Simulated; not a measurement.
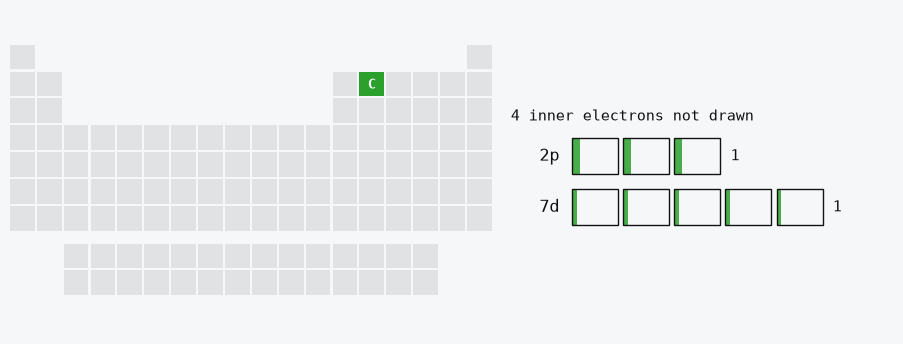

Figure 1. Left, the place of carbon in the periodic table; right, the outer shells as the input fills them: a box for each of the 2l + 1 orbitals, shaded by the share of the shell that is filled, with the electron count at the right.

# Atomic calculation for C

C, configuration [He] 2s2 2p1 7d1. Level asked for: scalar-relativistic Kohn-Sham, r2SCAN, spin-polarised, spherical densities, finite nucleus (a radial solver).

## Input
```
Z 6
configuration [He] 2s2 2p1 7d1
relativity scalar-relativistic
functional r2scan,r2scan
spin polarised
nucleus finite rms 2.4702 fm
c 137.035999084
```

Energies in input and log are in hartree, lengths in bohr (the nuclear radius in fm).

## The program's output
```
1s      1   1.0000         -10.73025870
2s      1   1.0000          -0.98426824
2p      1   1.0000          -0.63027027
7d      1   1.0000          -0.00793479
1s      2   1.0000         -10.70560176
2s      2   1.0000          -0.89387210
2p      2   0.0000          -0.45777816
7d      2   0.0000          -0.01089661
Etot -37.40992245565545
Ekin 37.33477941310621
Encl -85.04258704295871
Eh 15.104983901294274
Exc -4.807098727097218
err 4.7261414310839014e-05
it 170
```

## Outcome

| quantity | value |
| --- | --- |
| outcome | not converged |
| total energy | −37.409922 hartree |
| kinetic energy | 37.334779 hartree |
| electron–nucleus energy | −85.042587 hartree |
| Hartree energy | 15.104984 hartree |
| exchange–correlation energy | −4.807099 hartree |
| SCF iterations | 170 |
| hardware | 1 CPU thread, shared host |
| wall time | 1.1 s |

## Diagnosis

The run did not meet its convergence test in 170 iterations, so its last values are not results. This is an excited configuration.
